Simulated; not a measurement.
# Ir2C3: one candidate of a structure search, part 2 of 3

The task: take a trial cell of Ir2C3 to zero force and stress.

DFT PBE, scalar-relativistic, plane waves, PAW.

### Step 3. Coarse relaxation

Input file input.yaml:

```yaml
crystal:
  lattice:
    - [-2.32500753, 2.32500753, 2.58113608]
    - [2.32500753, -2.32500753, 2.58113608]
    - [2.32500753, 2.32500753, -2.58113608]
  atoms:
    - { symbol: Ir, position: [0.18795392, 0.18795392, 0.0] }
    - { symbol: Ir, position: [0.81204608, 0.81204608, 0.0] }
    - { symbol: C, position: [0.5, 0.0, 0.5] }
    - { symbol: C, position: [0.0, 0.5, 0.5] }
    - { symbol: C, position: [0.5, 0.5, 0.0] }
basis:
  ecutwfc: 420
kpoints:
  mp_grid: { grid: [6, 6, 6] }
hamiltonian:
  xc: pbe
scf:
  occupations: { method: gaussian, width: 0.1 }
  lower_state_search: "off"
output:
  forces: true
  stress: true
  eigenvalues: true
relax:
  adjacent_minimum: "off"
  f_tol: 0.04
  max_steps: 70
  cell: { stress_tol: 0.4 }
```

Run with:

```
> dft run input.yaml --threads 1 --pin off --max-ram 2560MiB --backend cpu --events-out ev --progress --plain --runs-dir out
```

The log of the run:

```text
Warning: RAYON_NUM_THREADS=1 ignored (pool sized by the plan → 1); use --threads N
Engine: dft, aarch64-unknown-linux-gnu
Pseudopotentials: kind: paw
Pseudopotential: Ir, paw, valence charge 17, recommended cutoff 420 eV (normal), Ir.paw
Pseudopotential: C, paw, valence charge 4, recommended cutoff 420 eV (normal), C.paw
Functional definition: PBE
  parameter kappa = 0.804
  parameter beta = 0.06672455060314922
  exchange = pbe_x(kappa = kappa, mu = beta*pi^2/3)
  correlation = pbe_c(beta = beta)
Crystal: 5 atoms, lattice volume = 55.811 Å³
Basis set: ecut = 420 eV, 1065 PW (Γ), exchange–correlation on 60×60×60 points (8 copies of the dense FFT grid, shifted against one another)
Bands: 28, of which v1, the nominal top of the filled ones, is band 23 counted from 1 (22 counted from 0)
Symmetry: 16 space group operations
Space group: I4/mmm (ITA 139), of the structure as read, at distance tolerance 3.8e-5 Å
k-points: 30 of 216
Non-local potential: Ir, projectors of the file, l = 0: 3, l = 1: 2, l = 2: 2, l = 3: 1
Non-local potential: C, projectors of the file, l = 0: 2, l = 1: 2, l = 2: 1
PAW form: soft (Blöchl's): semilocal exchange-correlation on the pseudo side does not see the compensation charge
PAW one-centre angular grid: Ir, 590 points (default); XC on 64 Gauss nodes
PAW one-centre angular grid: C, 110 points (default); XC on 64 Gauss nodes
Initial density: superposition of atomic densities (neutral atoms: chi_scale 0, normalization atom), corrected by the library's trained network
Initial wavefunctions: pseudopotential atomic-orbital guess
Functional: x = pbe(κ = 0.804, μ = 0.2195149727645171), c = pbe(β = 0.06672455060314922)
SCF iter   1: F=—  HF=-24602.172339 eV  |F-HF|=—  |Δ(HF+E_count)|=         —  Δρ=2.82e-2  dr2=6.10e-1  ethr=1.77e-3  ⟨swp⟩=5.2  Hψ=3393  notcnv=0
preconditioner: auto → Kerker (q_TF=auto, 2.642 Å⁻¹)  [metal: Δε(μ)=0.115 eV  Ē_g=7.636 eV  σ=0.100 eV  W_gap=0.46  n_scr=14 (ndim 8)  ℏωp=27.2 eV  f_vac=0.000  D(μ)=1.70/eV (n_scr^D=12)]
SCF iter   2: F=—  HF=-24602.106436 eV  |F-HF|=—  |Δ(HF+E_count)|=   6.59e-2  Δρ=1.45e-2  dr2=1.56e-1  ethr=1.33e-3  ⟨swp⟩=1.0  Hψ=1081  notcnv=0
SCF iter   3: F=—  HF=-24602.080012 eV  |F-HF|=—  |Δ(HF+E_count)|=   2.64e-2  Δρ=1.56e-3  dr2=8.69e-4  ethr=3.38e-4  ⟨swp⟩=2.0  Hψ=1185  notcnv=0  defer=2
SCF iter   4: F=—  HF=-24602.079791 eV  |F-HF|=—  |Δ(HF+E_count)|=   2.21e-4  Δρ=4.18e-4  dr2=1.10e-4  ethr=1.89e-6  ⟨swp⟩=2.3  Hψ=1278  notcnv=0  defer=3
SCF iter   5: F=—  HF=-24602.079775 eV  |F-HF|=—  |Δ(HF+E_count)|=   1.59e-5  Δρ=1.01e-4  dr2=4.20e-6  ethr=2.39e-7  ⟨swp⟩=2.2  Hψ=1212  notcnv=0  defer=3
SCF iter   6: F=—  HF=-24602.079787 eV  |F-HF|=—  |Δ(HF+E_count)|=   1.25e-5  Δρ=1.53e-5  dr2=1.08e-7  ethr=9.14e-9  ⟨swp⟩=2.5  Hψ=1246  notcnv=0  defer=13
SCF iter   7: F=-24602.079788 eV  HF=-24602.079788 eV  |F-HF|=5.06e-9  |Δ(HF+E_count)|=   3.19e-8  Δρ=3.72e-6  dr2=1.03e-8  ethr=2.17e-10  ⟨swp⟩=6.0  Hψ=2952  notcnv=0
SCF 1 converged in 7 iterations: F = -24602.079788 eV  dr2 = 1.03e-8
relax step   1: F+E_penalty+E_count = -24602.07978750 eV  Δ(F+E_penalty+E_count) = +0.000e0 eV  max|allowed force component| = 1.167e1 eV/Å  Δτ_max = 0.0000 Å  P = +77.163 GPa  Ω = 55.811 Å³  (7 SCF iters, dr2 threshold 1.00e-7 eV, accepted)
Crystal: 5 atoms, lattice volume = 58.133 Å³
Basis set: ecut = 420 eV, 1105 PW (Γ), exchange–correlation on 60×60×60 points (8 copies of the dense FFT grid, shifted against one another)
Initial density: handed on by an earlier stage of this run
Initial wavefunctions: those handed on with the density
iter 1 solved again at ethr=2.73e-4 eV; its pass at ethr=3.10e-3 eV (dr2=1.26e-1 eV) is discarded
SCF iter   1: F=—  HF=-24606.231492 eV  |F-HF|=—  |Δ(HF+E_count)|=         —  Δρ=1.58e-2  dr2=1.28e-1  ethr=2.73e-4  ⟨swp⟩=1.0  Hψ=4759  notcnv=0
preconditioner: auto → Kerker (q_TF=auto, 2.624 Å⁻¹)  [metal: Δε(μ)=0.028 eV  Ē_g=7.126 eV  σ=0.100 eV  W_gap=0.15  n_scr=14 (ndim 8)  ℏωp=26.7 eV  f_vac=0.000  D(μ)=2.97/eV (n_scr^D=26)]
SCF iter   2: F=—  HF=-24606.204813 eV  |F-HF|=—  |Δ(HF+E_count)|=   2.67e-2  Δρ=8.61e-3  dr2=4.18e-2  ethr=2.73e-4  ⟨swp⟩=1.1  Hψ=844  notcnv=0
SCF iter   3: F=—  HF=-24606.191908 eV  |F-HF|=—  |Δ(HF+E_count)|=   1.29e-2  Δρ=9.17e-4  dr2=5.05e-4  ethr=9.09e-5  ⟨swp⟩=2.0  Hψ=1472  notcnv=0
SCF iter   4: F=—  HF=-24606.191895 eV  |F-HF|=—  |Δ(HF+E_count)|=   1.23e-5  Δρ=2.84e-4  dr2=5.75e-5  ethr=1.10e-6  ⟨swp⟩=2.1  Hψ=1307  notcnv=0
SCF iter   5: F=—  HF=-24606.191898 eV  |F-HF|=—  |Δ(HF+E_count)|=   2.75e-6  Δρ=7.49e-5  dr2=3.04e-6  ethr=1.25e-7  ⟨swp⟩=2.0  Hψ=1185  notcnv=0
SCF iter   6: F=-24606.191899 eV  HF=-24606.191899 eV  |F-HF|=2.91e-8  |Δ(HF+E_count)|=   3.54e-7  Δρ=1.77e-5  dr2=1.44e-7  ethr=1.09e-9  ⟨swp⟩=5.6  Hψ=3407  notcnv=0
SCF 2 converged in 6 iterations: F = -24606.191899 eV  dr2 = 1.44e-7
relax step   2: F+E_penalty+E_count = -24606.19189850 eV  Δ(F+E_penalty+E_count) = -4.112e0 eV  max|allowed force component| = 4.774e-2 eV/Å  Δτ_max = 0.0649 Å  P = +40.268 GPa  Ω = 58.133 Å³  energy of the carried Pulay correction = -4.648e-3 eV  (6 SCF iters, dr2 threshold 5.00e-7 eV, accepted)
Crystal: 5 atoms, lattice volume = 57.416 Å³
Basis set: ecut = 420 eV, 1121 PW (Γ), exchange–correlation on 60×60×60 points (8 copies of the dense FFT grid, shifted against one another)
iter 1 solved again at ethr=4.04e-4 eV; its pass at ethr=3.10e-3 eV (dr2=1.86e-1 eV) is discarded
SCF iter   1: F=—  HF=-24608.828276 eV  |F-HF|=—  |Δ(HF+E_count)|=         —  Δρ=1.47e-2  dr2=1.88e-1  ethr=4.04e-4  ⟨swp⟩=1.0  Hψ=4861  notcnv=0
preconditioner: auto → Kerker (q_TF=auto, 2.629 Å⁻¹)  [metal: Δε(μ)=0.036 eV  Ē_g=7.045 eV  σ=0.100 eV  W_gap=0.20  n_scr=14 (ndim 8)  ℏωp=26.8 eV  f_vac=0.000  D(μ)=1.83/eV (n_scr^D=14)]
SCF iter   2: F=—  HF=-24608.804247 eV  |F-HF|=—  |Δ(HF+E_count)|=   2.40e-2  Δρ=7.76e-3  dr2=5.44e-2  ethr=4.04e-4  ⟨swp⟩=1.0  Hψ=842  notcnv=0
SCF iter   3: F=—  HF=-24608.793194 eV  |F-HF|=—  |Δ(HF+E_count)|=   1.11e-2  Δρ=8.37e-4  dr2=5.17e-4  ethr=1.18e-4  ⟨swp⟩=2.4  Hψ=1160  notcnv=0
SCF iter   4: F=—  HF=-24608.793116 eV  |F-HF|=—  |Δ(HF+E_count)|=   7.79e-5  Δρ=2.24e-4  dr2=2.26e-5  ethr=1.12e-6  ⟨swp⟩=2.2  Hψ=1374  notcnv=0
SCF iter   5: F=—  HF=-24608.793118 eV  |F-HF|=—  |Δ(HF+E_count)|=   1.90e-6  Δρ=5.58e-5  dr2=1.15e-6  ethr=4.90e-8  ⟨swp⟩=2.4  Hψ=1323  notcnv=0
SCF iter   6: F=-24608.793118 eV  HF=-24608.793118 eV  |F-HF|=7.14e-9  |Δ(HF+E_count)|=   1.48e-7  Δρ=1.01e-5  dr2=5.61e-8  ethr=1.09e-9  ⟨swp⟩=5.5  Hψ=3372  notcnv=0
SCF 3 converged in 6 iterations: F = -24608.793118 eV  dr2 = 5.61e-8
relax step   3: F+E_penalty+E_count = -24608.79311836 eV  Δ(F+E_penalty+E_count) = -2.601e0 eV  max|allowed force component| = 1.447e0 eV/Å  Δτ_max = 0.0241 Å  P = +21.780 GPa  Ω = 57.416 Å³  energy of the carried Pulay correction = -3.232e-3 eV  (6 SCF iters, dr2 threshold 5.00e-7 eV, accepted)
[... from here on, the SCF cycles and remarks between the steps are left out ...]
relax step   4: F+E_penalty+E_count = -24610.46084694 eV  Δ(F+E_penalty+E_count) = -1.668e0 eV  max|allowed force component| = 5.259e-1 eV/Å  Δτ_max = 0.0060 Å  P = +7.683 GPa  Ω = 56.483 Å³  energy of the carried Pulay correction = -1.364e-3 eV  (6 SCF iters, dr2 threshold 5.00e-7 eV, accepted)
relax step   5: F+E_penalty+E_count = -24611.65799553 eV  Δ(F+E_penalty+E_count) = -1.197e0 eV  max|allowed force component| = 4.513e-1 eV/Å  Δτ_max = 0.0111 Å  P = +4.815 GPa  Ω = 52.896 Å³  energy of the carried Pulay correction = +6.115e-3 eV  (6 SCF iters, dr2 threshold 5.00e-7 eV, accepted)
relax step   6: F+E_penalty+E_count = -24612.49330247 eV  Δ(F+E_penalty+E_count) = -8.353e-1 eV  max|allowed force component| = 9.527e-1 eV/Å  Δτ_max = 0.0075 Å  P = +5.478 GPa  Ω = 49.263 Å³  energy of the carried Pulay correction = +1.421e-2 eV  (6 SCF iters, dr2 threshold 5.00e-7 eV, accepted)
relax step   7: F+E_penalty+E_count = -24612.82651237 eV  Δ(F+E_penalty+E_count) = -3.332e-1 eV  max|allowed force component| = 1.438e0 eV/Å  Δτ_max = 0.0032 Å  P = +15.350 GPa  Ω = 45.708 Å³  energy of the carried Pulay correction = +2.270e-2 eV  (6 SCF iters, dr2 threshold 5.00e-7 eV, accepted)
relax step   8: F+E_penalty+E_count = -24612.93384251 eV  Δ(F+E_penalty+E_count) = -1.073e-1 eV  max|allowed force component| = 2.800e-1 eV/Å  Δτ_max = 0.0170 Å  P = -0.402 GPa  Ω = 47.675 Å³  energy of the carried Pulay correction = +1.793e-2 eV  (6 SCF iters, dr2 threshold 5.00e-7 eV, accepted)
relax step   9: F+E_penalty+E_count = -24612.94046881 eV  Δ(F+E_penalty+E_count) = -6.626e-3 eV  max|allowed force component| = 9.361e-3 eV/Å  Δτ_max = 0.0068 Å  P = -0.234 GPa  Ω = 47.405 Å³  energy of the carried Pulay correction = +1.857e-2 eV  (6 SCF iters, dr2 threshold 5.00e-7 eV, accepted)
relax step  10: F+E_penalty+E_count = -24612.94063259 eV  Δ(F+E_penalty+E_count) = -1.638e-4 eV  max|allowed force component| = 1.448e-2 eV/Å  Δτ_max = 0.0006 Å  P = +0.105 GPa  Ω = 47.393 Å³  energy of the carried Pulay correction = +1.860e-2 eV  (6 SCF iters, dr2 threshold 5.00e-7 eV, accepted)
relax step  11: F+E_penalty+E_count = -24613.26303164 eV  Δ(F+E_penalty+E_count) = -3.224e-1 eV  max|allowed force component| = 2.847e-1 eV/Å  Δτ_max = 0.0000 Å  P = +7.186 GPa  Ω = 47.393 Å³  stress off target by 2.09e1 GPa  SCF on the basis re-selected at this cell (its energy is not comparable with the rows above)  (7 SCF iters)
relax step  12: F+E_penalty+E_count = -24613.34573905 eV  Δ(F+E_penalty+E_count) = -8.271e-2 eV  max|allowed force component| = 1.437e-1 eV/Å  Δτ_max = 0.0047 Å  P = +2.018 GPa  Ω = 47.846 Å³  energy of the carried Pulay correction = -1.174e-3 eV  (6 SCF iters, dr2 threshold 5.00e-7 eV, accepted)
relax step  13: F+E_penalty+E_count = -24613.35622157 eV  Δ(F+E_penalty+E_count) = -1.048e-2 eV  max|allowed force component| = 2.517e-2 eV/Å  Δτ_max = 0.0045 Å  P = -0.071 GPa  Ω = 48.040 Å³  energy of the carried Pulay correction = -1.695e-3 eV  (6 SCF iters, dr2 threshold 5.00e-7 eV, accepted)
iter 1 solved again at ethr=5.28e-8 eV; its pass at ethr=3.10e-3 eV (dr2=2.43e-5 eV) is discarded
SCF iter   1: F=—  HF=-24613.358483 eV  |F-HF|=—  |Δ(HF+E_count)|=         —  Δρ=2.63e-4  dr2=2.58e-6  ethr=5.28e-8  ⟨swp⟩=3.1  Hψ=5246  notcnv=0
preconditioner: auto → Kerker (q_TF=auto, 2.709 Å⁻¹)  [metal: Δε(μ)=0.086 eV  Ē_g=7.784 eV  σ=0.100 eV  W_gap=0.45  n_scr=14 (ndim 8)  ℏωp=29.3 eV  f_vac=0.000  D(μ)=2.04/eV (n_scr^D=14)]
SCF iter   2: F=—  HF=-24613.358520 eV  |F-HF|=—  |Δ(HF+E_count)|=   3.76e-5  Δρ=1.36e-4  dr2=6.41e-7  ethr=5.61e-9  ⟨swp⟩=1.3  Hψ=954  notcnv=0
SCF iter   3: F=—  HF=-24613.358532 eV  |F-HF|=—  |Δ(HF+E_count)|=   1.12e-5  Δρ=6.45e-6  dr2=4.22e-9  ethr=1.39e-9  ⟨swp⟩=2.0  Hψ=1266  notcnv=0
iter 4 did not close the SCF: its close was put off for the readings that it lacked (scf_convergence_deferred on its scf_iter line)
SCF iter   4: F=-24613.358532 eV  HF=-24613.358532 eV  |F-HF|=4.73e-11  |Δ(HF+E_count)|=   8.24e-9  Δρ=5.85e-7  dr2=6.59e-11  ethr=9.18e-12  ⟨swp⟩=2.1  Hψ=1431  notcnv=0
iter 5 did not close the SCF: its close was put off for the readings that it lacked (scf_convergence_deferred on its scf_iter line)
SCF iter   5: F=-24613.358532 eV  HF=-24613.358532 eV  |F-HF|=1.09e-11  |Δ(HF+E_count)|=  5.82e-11  Δρ=8.10e-8  dr2=2.10e-12  ethr=1.00e-12  ⟨swp⟩=1.0  Hψ=840  notcnv=0
iter 6 did not close the SCF: its close was put off for the readings that it lacked (scf_convergence_deferred on its scf_iter line)
SCF iter   6: F=-24613.358532 eV  HF=-24613.358532 eV  |F-HF|=0.00e0  |Δ(HF+E_count)|=  7.28e-12  Δρ=2.18e-8  dr2=2.09e-13  ethr=1.00e-12  ⟨swp⟩=1.0  Hψ=840  notcnv=0
iter 7 did not close the SCF: its close was put off for the readings that it lacked (scf_convergence_deferred on its scf_iter line)
SCF iter   7: F=-24613.358532 eV  HF=-24613.358532 eV  |F-HF|=2.18e-11  |Δ(HF+E_count)|=  7.28e-12  Δρ=6.66e-9  dr2=1.92e-14  ethr=1.00e-12  ⟨swp⟩=1.0  Hψ=840  notcnv=0
SCF iter   8: F=-24613.358532 eV  HF=-24613.358532 eV  |F-HF|=3.64e-12  |Δ(HF+E_count)|=  1.09e-11  Δρ=1.79e-9  dr2=1.51e-15  ethr=1.00e-12  ⟨swp⟩=1.0  Hψ=1800  notcnv=0
SCF 14 converged in 8 iterations: F = -24613.358532 eV  dr2 = 1.51e-15
relax step  14: F+E_penalty+E_count = -24613.35853153 eV  Δ(F+E_penalty+E_count) = -2.310e-3 eV  max|allowed force component| = 2.577e-2 eV/Å  Δτ_max = 0.0000 Å  P = -0.027 GPa  Ω = 48.040 Å³  stress off target by 3.61e-1 GPa  SCF on the basis re-selected at this cell (its energy is not comparable with the rows above)  (8 SCF iters)
basis re-selected at this cell: Δ(F+E_penalty+E_count) = -2.310e-3 eV, ΔP = +0.044 GPa vs the last step (what re-selecting the basis moved, of the pressure what is left beyond the Pulay correction that the steps carried, after the strain that the cell walked since its last selection, with what the two solves' SCF thresholds leave and, on support functions, any second-order correction that the steps lacked; it is no measure of the basis error at this ecutwfc). This SCF's stress stands 3.61e-1 GPa from its target on what of the cell is left free (relax.cell.stress_tol is 4.00e-1 GPa) and its largest allowed force component is 2.58e-2 eV/Å (relax.f_tol is 4.00e-2 eV/Å): within both
SCF converged after 8 iterations
Free energy (F): -24613.358532 eV
Harris-Foulkes:  -24613.358532 eV  (|F-HF|=3.64e-12)
Internal energy: -24613.348343 eV  (E = F + TS)
E sigma→0 (E₀):  -24613.353437 eV
Entropy (-TS):   -0.010188 eV (-2.038 meV/atom)
Fermi energy:    20.184371 eV
--- Per-component energies (eV) ---
  E_band       = -211.097187
  E_kinetic    = 1500.107330
  E_local      = -2770.308840  (includes V_loc(G=0)·N_el)
  E_nonlocal   = 228.360727
  E_hartree    = 1043.026877
  E_xc         = -677.053254
  E_vxc        = -775.027382  (∫ρ·V_xc dr)
  E_paw        = -18741.721960  (= ΣΔE_a)
  E_vpaw       = -480.282906  (= ΣTr[D̂ρ^β])
  E_aug_tail   = 0.000129  (compensation charges beyond the density's cutoff)
  E_ewald      = -5195.759353
  E_smearing   = -0.010188  (= −TS)
  E_closure    = -0.000000  (closes the sum)
  Σ components = -24613.358532   (vs F -24613.358532, Δ=0.00e0)
--- Forces (eV/Å), atoms counted from 1 ---
  atom   1  Ir    -0.00000000     0.00000000    -0.02577198
  atom   2  Ir     0.00000000    -0.00000000     0.02577198
  atom   3  C     -0.00000000    -0.00000000    -0.00000000
  atom   4  C      0.00000000    -0.00000000     0.00000000
  atom   5  C     -0.00000000     0.00000000    -0.00000000
  max |Σ_I F_I| component: 6.94e-18 eV/Å
--- Stress (GPa, compression-positive) ---
       -0.220775       0.000000      -0.000000
        0.000000      -0.220775       0.000000
       -0.000000       0.000000       0.361028
  P = ⅓ Tr σ = -0.0268 GPa (-0.268 kbar)
--- Band table (eV; the first three rows and the last of 30) ---
  k-point 0: bands = ["-72.6218", "-72.5703", "-29.7768", "-29.6632", "-29.5922", "-29.5922", "-29.2554", "-29.2554", "3.0279", "11.0451", "11.0451", "11.1969", "12.6356", "12.8812", "13.1464", "14.7023", "16.6021", "17.6531", "17.6531", "18.1121", "18.1121", "19.5974", "20.6357", "21.1186", "21.1881", "22.9101", "22.9101", "24.0067"]
  k-point 1: bands = ["-72.6162", "-72.5758", "-29.7861", "-29.6716", "-29.6053", "-29.4847", "-29.3534", "-29.2474", "3.5277", "8.9327", "10.3400", "12.9872", "13.1398", "13.8925", "14.0492", "14.7154", "15.9484", "16.5890", "17.8355", "18.0150", "18.1566", "19.5763", "19.9103", "20.9469", "21.9697", "22.0362", "22.8599", "23.0932"]
  k-point 2: bands = ["-72.6048", "-72.5868", "-29.7987", "-29.6564", "-29.6315", "-29.5526", "-29.2989", "-29.2314", "4.8656", "7.6100", "9.1245", "13.0819", "13.4462", "14.4876", "14.6721", "14.8314", "16.3506", "16.7227", "17.2060", "18.2246", "18.4903", "19.6560", "19.6561", "19.8237", "22.3031", "22.3233", "22.9884", "23.6586"]
  k-point 29: bands = ["-72.6150", "-72.5771", "-29.8157", "-29.6318", "-29.6089", "-29.6089", "-29.2398", "-29.2398", "4.3481", "9.5202", "10.0685", "12.4489", "12.5471", "12.5471", "14.9836", "15.3263", "15.5472", "15.5472", "16.9251", "16.9251", "17.5468", "18.1534", "19.8112", "20.7007", "22.4906", "22.4906", "22.6003", "24.5761"]
--- Relaxed structure (12 steps of the walk, 12 accepted, 2 SCFs on fresh bases) ---
  F+E_penalty+E_count = -24613.35853153 eV   max|allowed force component| = 2.577e-2 eV/Å   (the final SCF, on the basis selected at the relaxed cell)
  cell:  # Å, volume = 48.0404 Å³
    - [-1.8601090756292427, 1.8601090756292424, 3.471121618223434]
    - [1.8601090756292427, -1.8601090756292424, 3.471121618223434]
    - [1.8601090756292427, 1.8601090756292424, -3.471121618223434]
  atoms:
    - { symbol: Ir, position: [0.20281713579682786, 0.20281713579682786, 2.4566316480715672e-34] }
    - { symbol: Ir, position: [0.7971828642031722, 0.7971828642031722, 2.3811941550709517e-34] }
    - { symbol: C, position: [0.5000000000000001, -2.520290613625151e-20, 0.5000000000000001] }
    - { symbol: C, position: [-2.5202906136250814e-20, 0.5, 0.5] }
    - { symbol: C, position: [0.5, 0.5, 8.929492202184391e-35] }
```

Run time: 32 s. Hardware: 1 thread of Arm Neoverse V2, shared host; peak memory 0.34 GiB.

Relaxation path:

| step | energy from step 1 (eV/cell) | largest force component (eV/Å) | pressure (GPa) | volume (Å³) |
| --- | --- | --- | --- | --- |
| 1 | 0.0000 | 11.6660 | 77.16 | 55.81 |
| 2 | -4.1121 | 0.0477 | 40.27 | 58.13 |
| 3 | -6.7133 | 1.4468 | 21.78 | 57.42 |
| 4 | -8.3811 | 0.5259 | 7.68 | 56.48 |
| 5 | -9.5782 | 0.4513 | 4.81 | 52.90 |
| 6 | -10.4135 | 0.9527 | 5.48 | 49.26 |
| 7 | -10.7467 | 1.4377 | 15.35 | 45.71 |
| 8 | -10.8541 | 0.2800 | -0.40 | 47.67 |
| 9 | -10.8607 | 0.0094 | -0.23 | 47.41 |
| 10 | -10.8608 | 0.0145 | 0.11 | 47.39 |
| 11 | -11.1832 | 0.2847 | 7.19 | 47.39 |
| 12 | -11.2660 | 0.1437 | 2.02 | 47.85 |
| 13 | -11.2764 | 0.0252 | -0.07 | 48.04 |
| 14 | -11.2787 | 0.0258 | -0.03 | 48.04 |

Step 1 is the start. Steps 11, 14 each repeat the geometry before them on a plane-wave basis chosen anew, so the energy can jump there without any move.

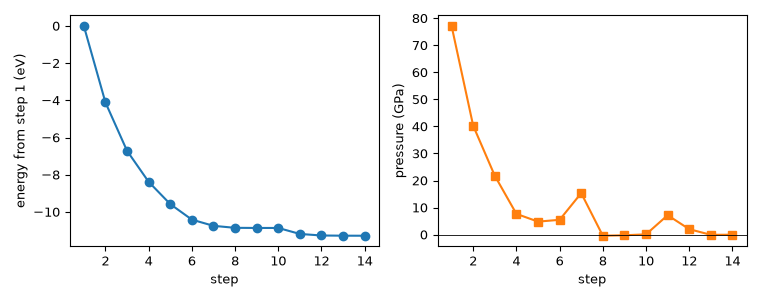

Energy and pressure along the relaxation.

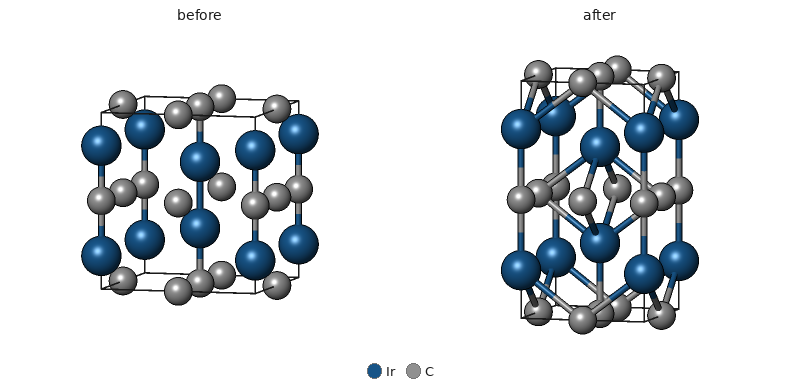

The structure before (left) and after (right) the relaxation, drawn at the same scale.

Lengths and angles in the start's conventional setting:

|  | before | after | change |
| --- | --- | --- | --- |
| a (Å) | 4.650 | 3.720 | -20.0 % |
| b (Å) | 4.650 | 3.720 | -20.0 % |
| c (Å) | 5.162 | 6.942 | +34.5 % |
| volume (Å³/atom) | 11.16 | 9.61 | -13.9 % |
| shortest distance (Å) | 1.611 | 1.860 | +15.5 % |
| space group (0.01 Å) | I4/mmm | I4/mmm | same |

Forces and stress were held to the start's 16 operations: a distortion of lower symmetry was not tested.

### Step 4. Spin check on a coarse mesh

Input file input.yaml:

```yaml
crystal:
  lattice:
    - [-1.8601090756, 1.8601090756, 3.4711216182]
    - [1.8601090756, -1.8601090756, 3.4711216182]
    - [1.8601090756, 1.8601090756, -3.4711216182]
  atoms:
    - { symbol: Ir, position: [0.2028171358, 0.2028171358, 0.0], spin: 1.0 }
    - { symbol: Ir, position: [0.7971828642, 0.7971828642, 0.0], spin: 1.0 }
    - { symbol: C, position: [0.5, 0.0, 0.5] }
    - { symbol: C, position: [0.0, 0.5, 0.5] }
    - { symbol: C, position: [0.5, 0.5, 0.0] }
basis:
  ecutwfc: 420
kpoints:
  mp_grid: { grid: [6, 6, 6] }
hamiltonian:
  xc: pbe
scf:
  occupations: { method: gaussian, width: 0.1 }
  lower_state_search: "off"
output:
  forces: true
  stress: true
  eigenvalues: true
  populations: true
magnetization:
  spin_polarized: true
```

Run with:

```
> dft run input.yaml --threads 1 --pin off --max-ram 2560MiB --backend cpu --events-out ev --progress --plain --runs-dir out
```

The log of the run, cut to the lines that bear on the results:

```text
[...]
SCF converged after 14 iterations
Magnetization: -0.0000 μB (23.0000 up, 23.0000 down)
Absolute magnetization: 0.0000 μB (∫|ρ↑−ρ↓|, with the PAW one-centre terms)
Spin contamination: 0.0000 ħ² per cell (⟨S²⟩ above its minimum at these occupations)
[...]
        0.000000      -0.220762       0.000000
        0.000000       0.000000       0.361060
  P = ⅓ Tr σ = -0.0268 GPa (-0.268 kbar)
--- Band table (eV; the first three rows and the last of 60) ---
[...]
--- Löwdin populations: 5 sites ---
  site symbol       q [e]    m [muB]
     0     Ir     16.2757     0.0000
     1     Ir     16.2757     0.0000
     2      C      4.4748    -0.0000
     3      C      4.4748    -0.0000
     4      C      4.2532     0.0000
  spilling = 0.005343 (of n_electrons = 46.000000)
```

Wall time 7 s (1 thread of Arm Neoverse V2, shared host); peak memory 0.34 GiB.

Per atom:

| atom | Löwdin electrons |
| --- | --- |
| Ir1 | 16.28 |
| Ir2 | 16.28 |
| C3 | 4.47 |
| C4 | 4.47 |
| C5 | 4.25 |

The Löwdin counts miss 0.25 of the 46 electrons, which the atomic orbitals do not span, so they are no charges.

The same cell is solved with trial moments on Ir. The largest site moment that stays is 0.00 μB and the cell's total 0.00 μB. The workflow keeps spin only above 0.25 μB on a site, so the next run goes without spin.

(Part 2 of 3 ends here.)
